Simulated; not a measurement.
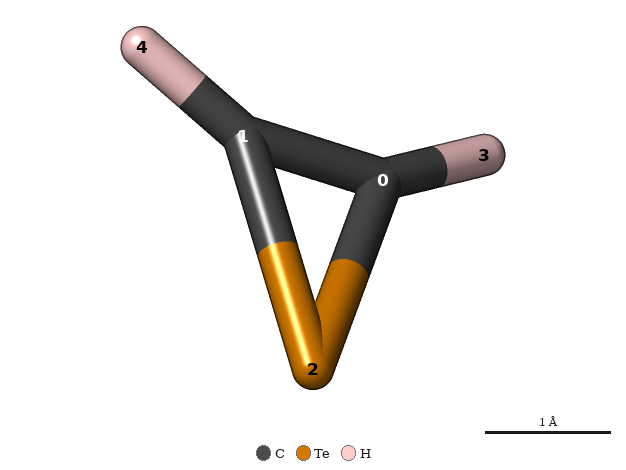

The structure as it stands in the input. Atoms are numbered from 0, in the order of the input.

The calculation was set up as follows.

```yaml
crystal:
  periodic: [false, false, false]
  atoms:
    - {symbol: C, position_ang: [-0.523154, -0.346055, -0.225601]}
    - {symbol: C, position_ang: [0.334843, 0.564687, -0.002734]}
    - {symbol: Te, position_ang: [1.024885, -1.223568, 1.024625]}
    - {symbol: H, position_ang: [-1.444581, -0.650273, -0.691914]}
    - {symbol: H, position_ang: [0.658007, 1.581609, -0.145775]}
basis:
  gaussian: {orbitals: def2-SVP}
hamiltonian: {xc: {name: BLYP}, dispersion: d3bj}
md: {timestep: 1 fs, n_steps: 50, ensemble: nvt_langevin, temperature: 300, initial_velocities: maxwell_boltzmann, friction: 0.01, seed: 595}
```

It was started with:

```sh
dft run in.yaml --threads 2 --pin off --events-out ev --progress --plain --max-ram 4352MiB
```

What the program printed (its end):

```
mean field -9393.02531086 eV, -345.1873133530 hartree, gradient 2.8e-5 eV, S^2 0.000000; 1 other end points of the search recorded, 0 dependent functions left out
the calculation of the forces begins
reference -9393.02557569 eV, -345.1873230853 hartree; 19, 19 occupied and 45, 45 virtual orbitals, 752 factors
md step    50: t =    50.00 fs  T =   208.0 K  F+E_penalty+E_count = -9393.26219312 eV  E_kin = 0.134423 eV  (28 SCF iters, 3 dispersion substeps)
Total energy: -9393.26245795 eV, -345.1960283477 hartree
Atom 0 at    -0.621489    -0.410874    -0.278741 Å, force     0.509904     0.893818    -0.157488 eV/Å
Atom 1 at     0.205109     0.604549    -0.185440 Å, force    -0.694394     0.845217     0.347952 eV/Å
Atom 2 at     0.995329    -1.172325     1.003438 Å, force     0.369512    -0.039980     0.139174 eV/Å
Atom 3 at    -1.562888    -0.864455    -0.620781 Å, force     0.102101     0.292039    -0.087591 eV/Å
Atom 4 at     0.389734     1.753959    -0.196059 Å, force    -0.287122    -1.991094    -0.242047 eV/Å
Dipole moment:    -0.223982     0.187805    -0.136848 e Å
```

Self-consistency was reached.

Run time: the calculation behind this (5 atoms in its input) took 41 s of wall time on 2 threads of Arm Neoverse V1. The host was shared, so the time is rough. The program was a development build.
